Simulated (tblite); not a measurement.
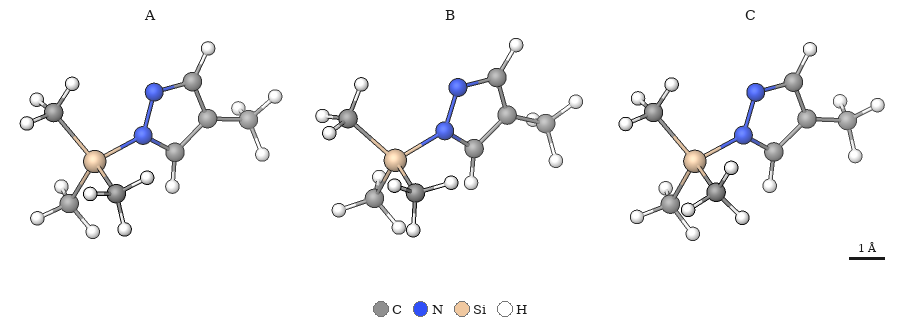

3 geometries from one relaxation of C7H14N2Si, in shuffled order. The picture is a ball-and-stick view, seen from a free direction.

Level of theory: GFN2-xTB geometry optimisation, gas phase in tblite 0.8.0. 

Question: Order the frames from highest to lowest energy.

Answer: B, A, C. They are steps 0, 81, 161, at +0.666 eV, +0.022 eV relative to the last. Over 161 geometry steps the energy falls by 0.666 eV. The largest move after the best rigid fit is that of an H atom, 0.92 Å. Largest moves by element: H 0.92 Å, C 0.24 Å, N 0.18 Å, Si 0.05 Å. Some distances before and after: C–Si 1.845 → 1.905 Å, C–N 1.368 → 1.312 Å, C–C 1.356 → 1.411 Å, C–H 1.128 → 1.085 Å. Bond angles that change, for instance: N–N–Si 126.3° → 119.0°, Si–C–H 104.6° → 111.5°, C–C–C 122.1° → 128.8°. Among other motions, torsion angles change about C–Si by about 55°, C–Si by about 25°.

Cost: the GFN2-xTB geometry optimisation behind this (24 atoms in its input) took 1.7 s on one thread of Arm Neoverse V1, with a peak memory of 0.18 GiB. The host was shared with other jobs, which can slow a run.
